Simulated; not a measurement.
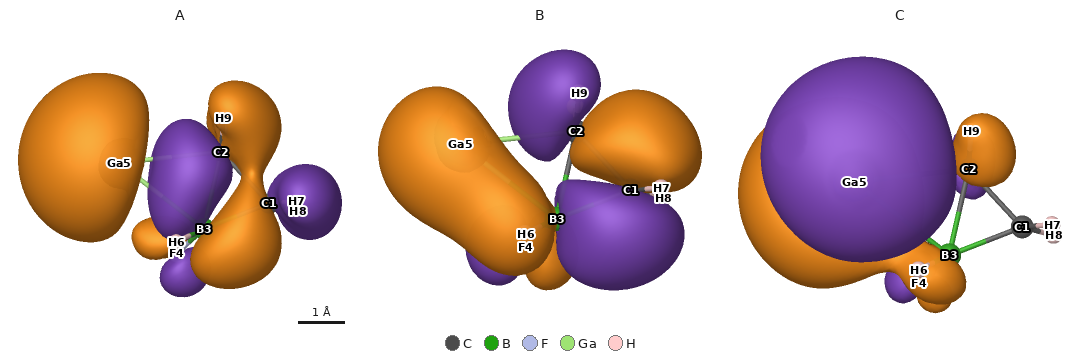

Figure 1: C₂H₅BFGa. Three frontier orbitals at ±0.06 Å⁻³ᐟ² (orange and purple are the two phases), in no order.

Geometry: B3LYP-D3(BJ)/def2-SVP.

Method: isolated molecule in a Gaussian basis; Kohn-Sham density functional theory, functional PBE0.

```xyz
10

C     0.7722   -0.3414    2.8923
C     0.6749    0.4934    1.5862
B    -0.5298    0.4800    2.8398
F    -1.7475   -0.0745    2.4476
Ga   -0.8155    2.1999    1.2298
H    -0.6517    1.5709    3.4137
H     1.5963   -0.0450    3.5468
H     0.7008   -1.4248    2.7491
H     1.4997    1.2131    1.4585
H     0.5164   -0.1056    0.6784
```

### Order the three orbitals by energy and name them.

B is the HOMO−1 (−8.09 eV). It lies mainly on C1 (about 35 %), C2 (about 15 %), B3 (about 15 %), Ga5 (about 10 %) and F4 (about 10 %). A is the HOMO (−6.61 eV). Its weight (Hirshfeld) is mainly on Ga5 (about 40 %), C2 (about 20 %), B3 (about 15 %) and C1 (about 10 %). C is the LUMO (−1.62 eV). By Hirshfeld shares it lies mainly on Ga5 (about 85 %).

### What is the HOMO–LUMO gap?

4.99 eV between the orbital energies.

Timing: the run behind this (10 atoms in its input) took 9 s on 2 threads of Arm Neoverse V2. Launch command: `dft run input.yaml --threads 2 --pin off --max-ram 4350MiB --events-out events.jsonl --progress --plain --runs-dir runs`. The host was shared with other jobs. The program was a development build.
